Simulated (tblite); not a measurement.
# C$_{6}$H$_{10}$FNSi: geometry relaxation (part 3 of 4)

Continued. System: C$_{6}$H$_{10}$FNSi. Method: GFN2-xTB geometry optimisation, gas phase (tblite 0.8.0). It belongs to a series of runs on one base structure; here: H on C replaced by propynyl.

Geometry of the input (Å):
```
C  4.2222  -0.1325  0.1157
C  2.7496  -0.2640  -0.1175
C  1.5817  -0.3809  -0.2920
C  0.1572  -0.5124  -0.5270
C  -0.5484  0.8181  -0.5572
Si -2.0366  -0.3379  -0.4120
C  -3.5324  0.3619  0.3642
F  -4.5040  0.4162  -0.6317
N  -0.6602  -0.7911  0.6641
H  4.7816  -0.4800  -0.7653
H  4.4135  0.9079  0.3741
H  4.5399  -0.8001  0.9567
H  -0.1579  -1.1792  -1.3338
H  -0.5239  1.3233  -1.5470
H  -0.3906  1.4732  0.3136
H  -2.1912  -1.2656  -1.5166
H  -3.9667  -0.3580  1.1205
H  -3.4515  1.3548  0.8004
H  -0.4923  -0.1446  1.4709
```

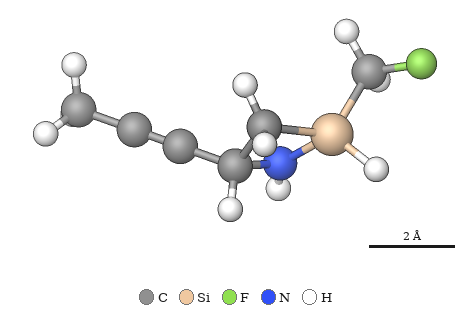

Figure 1. The geometry at step 72 of the log (ball-and-stick view, seen at a tilt).

Trajectory as extended XYZ, continued
```
19
Properties=species:S:1:pos:R:3:forces:R:3 step=57 energy=-741.63729
C     4.0637    0.1068    0.5134   -0.1320   0.0360   0.0340
C     2.6848   -0.1215    0.1192    0.0030   0.0220  -0.0790
C     1.5603   -0.2865   -0.2704   -0.1720  -0.1160   0.2470
C     0.2183   -0.5791   -0.7506    0.0660  -0.0130  -0.0160
C    -0.5908    0.6317   -1.2500    0.0570   0.0990  -0.0640
Si   -2.1263   -0.2122   -0.4925    0.1910  -0.0450   0.0470
C    -3.3048    0.5675    0.7901    0.0870  -0.0070   0.0650
F    -4.5344    0.8444    0.2302    0.0830  -0.0230  -0.0220
N    -0.7833   -1.0029    0.2452    0.1990  -0.0400  -0.0230
H     4.7340   -0.1580   -0.3081   -0.0720   0.0120   0.1080
H     4.2124    1.1558    0.7729   -0.0110  -0.0050  -0.0610
H     4.3069   -0.4944    1.3910   -0.0160  -0.0370  -0.0900
H     0.3316   -1.3432   -1.5341   -0.0890   0.0500  -0.0640
H    -0.5447    0.8259   -2.3146    0.0060  -0.1380  -0.0700
H    -0.2492    1.5250   -0.7371   -0.0600   0.0930   0.0570
H    -2.9078   -0.9564   -1.4887   -0.1090   0.0400  -0.0070
H    -3.4864   -0.1128    1.6214   -0.0730  -0.1020   0.0180
H    -2.9304    1.4988    1.2121   -0.0020   0.1330  -0.0440
H    -0.6637   -1.8795    0.7309    0.0440   0.0410  -0.0360
19
Properties=species:S:1:pos:R:3:forces:R:3 step=59 energy=-741.65660
C     4.0181    0.1394    0.5564   -0.1290  -0.0080  -0.0240
C     2.6529   -0.1166    0.1234   -0.0910  -0.0750  -0.0860
C     1.5417   -0.3334   -0.2851    0.1860   0.0310   0.1720
C     0.2175   -0.6209   -0.8083    0.0670   0.0800   0.1050
C    -0.5887    0.6038   -1.2940    0.1250   0.0700  -0.1490
Si   -2.1158   -0.2176   -0.5022   -0.1060  -0.0870   0.0370
C    -3.2433    0.5797    0.8249   -0.0640   0.0250   0.1210
F    -4.4984    0.8950    0.3311    0.2630  -0.0990  -0.0820
N    -0.7757   -1.0528    0.1869   -0.0020  -0.0790   0.0280
H     4.7186   -0.1200   -0.2451   -0.1450   0.0920   0.1260
H     4.1333    1.1926    0.8197    0.0150  -0.0420  -0.0970
H     4.2644   -0.4549    1.4385   -0.0960  -0.0350  -0.0720
H     0.3342   -1.3786   -1.5963   -0.0560   0.0830  -0.0780
H    -0.5525    0.8009   -2.3638   -0.0310  -0.1910   0.0980
H    -0.2455    1.5014   -0.7879    0.0250   0.0290   0.0540
H    -2.9666   -0.8983   -1.4932   -0.0350   0.0310   0.0450
H    -3.4190   -0.0906    1.6704    0.0330  -0.0490  -0.0730
H    -2.8318    1.5067    1.2233    0.0180   0.0950  -0.0080
H    -0.6531   -1.9267    0.6815    0.0250   0.1260  -0.1170
19
Properties=species:S:1:pos:R:3:forces:R:3 step=62 energy=-741.67211
C     4.0054    0.1444    0.5639   -0.0100   0.0030  -0.0130
C     2.6471   -0.1124    0.1254   -0.0320  -0.0640  -0.0090
C     1.5378   -0.3393   -0.2761    0.0940   0.0190   0.0440
C     0.2212   -0.6207   -0.8111   -0.0330   0.0070   0.0400
C    -0.5832    0.6024   -1.2980   -0.0180  -0.0080   0.0330
Si   -2.1125   -0.2221   -0.4986   -0.0670   0.0150   0.0240
C    -3.2321    0.5833    0.8350    0.0210   0.0280   0.0030
F    -4.4834    0.8952    0.3325    0.2040  -0.0950  -0.0680
N    -0.7703   -1.0615    0.1792   -0.0670  -0.0210   0.0270
H     4.7044   -0.1155   -0.2330   -0.0480   0.0630  -0.0080
H     4.1274    1.1968    0.8210   -0.0100  -0.0050  -0.0440
H     4.2586   -0.4544    1.4385   -0.1210  -0.0340   0.0210
H     0.3253   -1.3711   -1.6098    0.0360   0.0890  -0.0230
H    -0.5558    0.7678   -2.3698   -0.0090  -0.0470   0.0330
H    -0.2476    1.5057   -0.7941    0.0370  -0.0110  -0.0540
H    -2.9830   -0.8774   -1.4903   -0.0120   0.0110   0.0530
H    -3.4077   -0.0956    1.6727    0.0300   0.0230  -0.0240
H    -2.8226    1.5178    1.2234   -0.0040  -0.0160   0.0260
H    -0.6388   -1.9341    0.6691    0.0080   0.0430  -0.0620
19
Properties=species:S:1:pos:R:3:forces:R:3 step=64 energy=-741.68219
C     3.9782    0.1633    0.5913    0.0030  -0.0030  -0.0680
C     2.6331   -0.1163    0.1274    0.1410   0.0320   0.0850
C     1.5338   -0.3579   -0.2869   -0.1800  -0.0060  -0.0390
C     0.2184   -0.6352   -0.8302   -0.0440  -0.0650  -0.0250
C    -0.5834    0.5846   -1.3188   -0.0990   0.0020   0.1440
Si   -2.1192   -0.2261   -0.5059    0.0780   0.1000   0.0630
C    -3.1899    0.5976    0.8606    0.0570   0.0270  -0.1170
F    -4.4480    0.9144    0.3752    0.2110  -0.0740   0.0010
N    -0.7786   -1.0869    0.1494    0.0130   0.0200  -0.0190
H     4.6920   -0.0841   -0.1951   -0.0070   0.0170  -0.0230
H     4.0895    1.2188    0.8432   -0.0650  -0.0390  -0.0060
H     4.2201   -0.4360    1.4681   -0.0880  -0.0080   0.0330
H     0.3198   -1.3714   -1.6428    0.0860   0.0370   0.0300
H    -0.5651    0.7212   -2.3915   -0.0100   0.0420  -0.0610
H    -0.2389    1.4929   -0.8315    0.0230   0.0170  -0.0740
H    -3.0209   -0.8476   -1.4888   -0.0170  -0.0070   0.0500
H    -3.3499   -0.0868    1.6956   -0.0040   0.0450   0.0170
H    -2.7638    1.5310    1.2409   -0.0540  -0.1010  -0.0100
H    -0.6374   -1.9662    0.6198   -0.0430  -0.0360   0.0180
19
Properties=species:S:1:pos:R:3:forces:R:3 step=67 energy=-741.69455
C     3.9293    0.1932    0.6325   -0.0480  -0.0320  -0.0380
C     2.6034   -0.1210    0.1351    0.0250   0.0570   0.0190
C     1.5194   -0.3984   -0.2995   -0.1180   0.1180  -0.0670
C     0.2129   -0.6697   -0.8721    0.0320   0.0320  -0.0050
C    -0.5902    0.5560   -1.3546    0.0580   0.0270  -0.0140
Si   -2.1166   -0.2260   -0.5100    0.0630  -0.0060  -0.0020
C    -3.1101    0.6123    0.8958    0.0250  -0.0370   0.0060
F    -4.3730    0.9436    0.4499   -0.0070   0.0190  -0.0790
N    -0.7859   -1.1360    0.0941    0.0220  -0.0210  -0.0240
H     4.6684   -0.0316   -0.1374    0.0020  -0.0510   0.0310
H     4.0128    1.2526    0.8819   -0.1030  -0.0670   0.0190
H     4.1436   -0.4022    1.5213    0.0070   0.0420  -0.0440
H     0.3342   -1.3861   -1.6971    0.0450  -0.0320   0.0200
H    -0.5864    0.6782   -2.4325   -0.0550  -0.0200   0.0150
H    -0.2261    1.4749   -0.9073    0.0480   0.0280   0.0360
H    -3.0809   -0.7847   -1.4744    0.0290  -0.0150   0.0770
H    -3.2644   -0.0610    1.7407    0.0590  -0.0110   0.0230
H    -2.6620    1.5370    1.2632    0.0100  -0.0090   0.0020
H    -0.6381   -2.0218    0.5506   -0.0950  -0.0210   0.0240
19
Properties=species:S:1:pos:R:3:forces:R:3 step=69 energy=-741.70171
C     3.9034    0.2034    0.6464   -0.0490   0.0010   0.0160
C     2.5866   -0.1231    0.1357   -0.0760   0.0130  -0.0760
C     1.5057   -0.4014   -0.3086    0.1050   0.1200   0.0000
C     0.2114   -0.6853   -0.8955    0.0350   0.0660   0.0180
C    -0.5894    0.5469   -1.3713    0.0980   0.0170  -0.1330
Si   -2.1100   -0.2236   -0.5140   -0.0330  -0.0490   0.0240
C    -3.0700    0.6163    0.9117   -0.0380  -0.0170   0.0760
F    -4.3358    0.9569    0.4783   -0.0060   0.0290  -0.0550
N    -0.7885   -1.1601    0.0641   -0.0250  -0.0370  -0.0070
H     4.6634   -0.0099   -0.1086   -0.0710  -0.0510   0.0750
H     3.9624    1.2623    0.9017   -0.0610  -0.0200  -0.0090
H     4.1033   -0.3822    1.5444    0.0500  -0.0040  -0.0530
H     0.3534   -1.3986   -1.7201   -0.0130  -0.0090   0.0110
H    -0.5983    0.6649   -2.4523   -0.0590  -0.0470   0.0860
H    -0.2118    1.4692   -0.9396    0.0360  -0.0250   0.0520
H    -3.1046   -0.7669   -1.4577    0.0560   0.0000   0.0730
H    -3.2216   -0.0467    1.7667    0.0630  -0.0480  -0.0400
H    -2.6126    1.5362    1.2775    0.0280   0.0370  -0.0290
H    -0.6567   -2.0491    0.5214   -0.0410   0.0240  -0.0290
19
Properties=species:S:1:pos:R:3:forces:R:3 step=72 energy=-741.70832
C     3.8675    0.2186    0.6684   -0.0130   0.0170   0.0330
C     2.5666   -0.1204    0.1334   -0.0180  -0.0060  -0.0380
C     1.4938   -0.3979   -0.3268    0.0780   0.0170   0.0230
C     0.2103   -0.6987   -0.9209   -0.0060  -0.0140  -0.0160
C    -0.5851    0.5340   -1.3929   -0.0580  -0.0160   0.0280
Si   -2.1053   -0.2233   -0.5160   -0.0090   0.0260   0.0380
C    -3.0215    0.6248    0.9351   -0.0160   0.0350  -0.0330
F    -4.2898    0.9755    0.5087    0.0450   0.0080   0.0670
N    -0.7934   -1.1878    0.0287    0.0120   0.0100   0.0040
H     4.6468    0.0109   -0.0657   -0.0470  -0.0170   0.0130
H     3.8996    1.2760    0.9262   -0.0010   0.0490  -0.0130
H     4.0624   -0.3608    1.5690    0.0200  -0.0550   0.0180
H     0.3621   -1.4084   -1.7465    0.0010  -0.0080   0.0050
H    -0.6204    0.6276   -2.4710   -0.0220   0.0440  -0.0430
H    -0.1933    1.4566   -0.9729    0.0100  -0.0390  -0.0160
H    -3.1313   -0.7401   -1.4377    0.0500  -0.0090   0.0480
H    -3.1568   -0.0384    1.7919   -0.0140  -0.0300  -0.0450
H    -2.5485    1.5425    1.2913   -0.0160  -0.0040  -0.0490
H    -0.6735   -2.0813    0.4778    0.0050  -0.0090  -0.0230
19
Properties=species:S:1:pos:R:3:forces:R:3 step=75 energy=-741.71211
C     3.8243    0.2430    0.7053   -0.0100  -0.0150  -0.0170
C     2.5448   -0.1180    0.1314    0.0280   0.0080   0.0660
C     1.4876   -0.4140   -0.3517   -0.0630  -0.0130  -0.0130
C     0.2085   -0.7236   -0.9572    0.0030  -0.0060  -0.0190
C    -0.5898    0.5109   -1.4228   -0.0050   0.0140   0.0070
Si   -2.1008   -0.2226   -0.5156    0.0120   0.0060   0.0100
C    -2.9624    0.6375    0.9593   -0.0170   0.0120  -0.0180
F    -4.2375    1.0089    0.5762    0.0170   0.0070   0.0410
N    -0.7976   -1.2213   -0.0136    0.0270   0.0080   0.0320
H     4.6203    0.0410   -0.0117   -0.0020   0.0250   0.0010
H     3.8316    1.3040    0.9582    0.0130  -0.0340  -0.0080
H     4.0150   -0.3377    1.6081   -0.0440   0.0080  -0.0110
H     0.3666   -1.4322   -1.7815    0.0130   0.0010  -0.0160
H    -0.6522    0.6018   -2.5007    0.0000   0.0040  -0.0260
H    -0.1794    1.4329   -1.0220    0.0110  -0.0070   0.0060
H    -3.1589   -0.6983   -1.4185    0.0170  -0.0430   0.0230
H    -3.0808   -0.0280    1.8169   -0.0060  -0.0050  -0.0240
H    -2.4642    1.5476    1.2970   -0.0030   0.0100  -0.0060
H    -0.6848   -2.1226    0.4229    0.0100   0.0200  -0.0270
19
Properties=species:S:1:pos:R:3:forces:R:3 step=77 energy=-741.71316
C     3.8079    0.2506    0.7171   -0.0060  -0.0130  -0.0110
C     2.5364   -0.1192    0.1315   -0.0410   0.0000   0.0260
C     1.4826   -0.4180   -0.3587    0.0030  -0.0050   0.0000
C     0.2078   -0.7326   -0.9716    0.0000   0.0130  -0.0010
C    -0.5914    0.5038   -1.4350    0.0370   0.0100  -0.0440
Si   -2.0976   -0.2212   -0.5157   -0.0060   0.0000   0.0070
C    -2.9393    0.6427    0.9678   -0.0190  -0.0030   0.0190
F    -4.2169    1.0223    0.6056   -0.0160   0.0160   0.0030
N    -0.7982   -1.2318   -0.0283    0.0080   0.0090   0.0210
H     4.6139    0.0558    0.0090   -0.0140   0.0100   0.0090
H     3.8056    1.3118    0.9692    0.0070  -0.0310  -0.0020
H     3.9898   -0.3285    1.6230   -0.0270   0.0120  -0.0190
H     0.3721   -1.4413   -1.7947    0.0000   0.0160  -0.0130
H    -0.6613    0.5938   -2.5141   -0.0020  -0.0190   0.0200
H    -0.1729    1.4257   -1.0426    0.0070  -0.0050   0.0180
H    -3.1669   -0.6918   -1.4063    0.0030  -0.0450   0.0060
H    -3.0531   -0.0234    1.8258    0.0170  -0.0040  -0.0210
H    -2.4328    1.5495    1.3005    0.0160   0.0200   0.0050
H    -0.6955   -2.1391    0.3977    0.0330   0.0210  -0.0230
19
Properties=species:S:1:pos:R:3:forces:R:3 step=80 energy=-741.71436
C     3.7956    0.2546    0.7240   -0.0100  -0.0010   0.0100
C     2.5289   -0.1197    0.1326   -0.0600  -0.0010  -0.0190
C     1.4784   -0.4198   -0.3643    0.0500  -0.0030   0.0040
C     0.2063   -0.7362   -0.9807   -0.0050   0.0020   0.0030
C    -0.5907    0.4997   -1.4451   -0.0040   0.0040   0.0030
Si   -2.0970   -0.2184   -0.5167    0.0080   0.0000  -0.0040
C    -2.9252    0.6492    0.9740    0.0120   0.0020  -0.0040
F    -4.2057    1.0348    0.6296   -0.0090   0.0110  -0.0100
N    -0.7980   -1.2333   -0.0347   -0.0010   0.0270  -0.0140
H     4.6105    0.0665    0.0257   -0.0160  -0.0200  -0.0210
H     3.7890    1.3145    0.9768   -0.0070   0.0100   0.0090
H     3.9695   -0.3228    1.6311   -0.0020  -0.0140   0.0150
H     0.3716   -1.4442   -1.8043   -0.0010   0.0060   0.0010
H    -0.6652    0.5832   -2.5236    0.0020   0.0110   0.0060
H    -0.1673    1.4189   -1.0525   -0.0010   0.0190  -0.0120
H    -3.1690   -0.7009   -1.3971   -0.0010  -0.0270   0.0040
H    -3.0308   -0.0228    1.8279    0.0160   0.0070   0.0030
H    -2.4103    1.5535    1.3036   -0.0010  -0.0100   0.0070
H    -0.7005   -2.1476    0.3739    0.0310  -0.0230   0.0210
19
Properties=species:S:1:pos:R:3:forces:R:3 step=82 energy=-741.71487
C     3.7910    0.2547    0.7259   -0.0060   0.0010   0.0100
C     2.5239   -0.1186    0.1346    0.0080   0.0080   0.0030
C     1.4784   -0.4224   -0.3688    0.0030  -0.0030  -0.0080
C     0.2056   -0.7370   -0.9835    0.0030   0.0010  -0.0090
C    -0.5903    0.4993   -1.4464   -0.0250   0.0160   0.0320
Si   -2.0967   -0.2174   -0.5166    0.0150  -0.0300  -0.0170
C    -2.9230    0.6511    0.9743    0.0130   0.0020  -0.0240
F    -4.2042    1.0386    0.6323    0.0170   0.0000   0.0040
N    -0.7965   -1.2323   -0.0353   -0.0080   0.0180  -0.0170
H     4.6052    0.0659    0.0267   -0.0160  -0.0150  -0.0190
H     3.7849    1.3147    0.9787   -0.0050   0.0050   0.0080
H     3.9661   -0.3230    1.6326   -0.0080  -0.0110   0.0130
H     0.3700   -1.4442   -1.8076   -0.0080  -0.0050  -0.0030
H    -0.6682    0.5839   -2.5238    0.0130   0.0200  -0.0160
H    -0.1649    1.4165   -1.0508   -0.0070   0.0230  -0.0270
H    -3.1684   -0.7058   -1.3967    0.0140  -0.0140   0.0200
H    -3.0248   -0.0231    1.8267   -0.0030   0.0120   0.0130
H    -2.4052    1.5539    1.3032   -0.0100  -0.0070   0.0090
H    -0.6927   -2.1455    0.3744    0.0080  -0.0200   0.0270
19
Properties=species:S:1:pos:R:3:forces:R:3 step=85 energy=-741.71568
C     3.7763    0.2572    0.7342    0.0040   0.0010   0.0010
C     2.5124   -0.1179    0.1388    0.0350   0.0090   0.0100
C     1.4760   -0.4284   -0.3782   -0.0130   0.0080  -0.0140
C     0.2053   -0.7416   -0.9955    0.0040   0.0130  -0.0020
C    -0.5910    0.4983   -1.4512    0.0020  -0.0010  -0.0130
Si   -2.0926   -0.2195   -0.5165   -0.0070  -0.0130  -0.0010
C    -2.9086    0.6539    0.9767    0.0030  -0.0040   0.0040
F    -4.1902    1.0476    0.6437    0.0170  -0.0080  -0.0030
N    -0.7933   -1.2386   -0.0451   -0.0040  -0.0130  -0.0120
H     4.5896    0.0688    0.0328   -0.0140  -0.0040   0.0190
H     3.7657    1.3179    0.9859    0.0100  -0.0120   0.0090
H     3.9491   -0.3209    1.6418    0.0030   0.0040  -0.0070
H     0.3725   -1.4479   -1.8201   -0.0320   0.0070  -0.0070
H    -0.6747    0.5872   -2.5286    0.0120   0.0000  -0.0020
H    -0.1591    1.4146   -1.0596   -0.0200   0.0060  -0.0090
H    -3.1710   -0.7083   -1.3866    0.0070  -0.0170   0.0060
H    -3.0074   -0.0192    1.8305   -0.0090   0.0070   0.0080
H    -2.3864    1.5540    1.3046    0.0080   0.0110   0.0040
H    -0.6824   -2.1482    0.3725   -0.0050   0.0060   0.0080
19
Properties=species:S:1:pos:R:3:forces:R:3 step=87 energy=-741.71600
C     3.7686    0.2599    0.7397    0.0010  -0.0020   0.0000
C     2.5083   -0.1174    0.1394   -0.0080  -0.0010  -0.0060
C     1.4746   -0.4301   -0.3822    0.0100   0.0130  -0.0060
C     0.2052   -0.7434   -1.0016   -0.0030   0.0030   0.0020
C    -0.5914    0.4971   -1.4558    0.0010  -0.0140  -0.0170
Si   -2.0913   -0.2214   -0.5173   -0.0040   0.0250   0.0210
C    -2.8983    0.6562    0.9799    0.0050   0.0000   0.0130
F    -4.1805    1.0527    0.6529    0.0100  -0.0070  -0.0110
N    -0.7932   -1.2435   -0.0523    0.0060  -0.0010  -0.0140
H     4.5834    0.0721    0.0405    0.0050  -0.0010   0.0160
H     3.7549    1.3202    0.9917    0.0140  -0.0040   0.0090
H     3.9384   -0.3183    1.6474    0.0080  -0.0010   0.0020
H     0.3711   -1.4484   -1.8277   -0.0190   0.0120  -0.0010
H    -0.6750    0.5833   -2.5334   -0.0020   0.0020  -0.0020
H    -0.1582    1.4148   -1.0684   -0.0230  -0.0030   0.0020
H    -3.1740   -0.7110   -1.3793   -0.0080  -0.0200  -0.0110
H    -2.9961   -0.0162    1.8345   -0.0030   0.0030   0.0030
H    -2.3742    1.5558    1.3075    0.0110  -0.0030  -0.0090
H    -0.6822   -2.1530    0.3646    0.0000  -0.0020   0.0090
```

Run time: the GFN2-xTB geometry optimisation behind this (19 atoms in its input) took 2.6 s (wall time) on one thread of Intel Xeon at 2.5 GHz, with a peak memory of 0.18 GiB. The host was shared, so the time is rough.
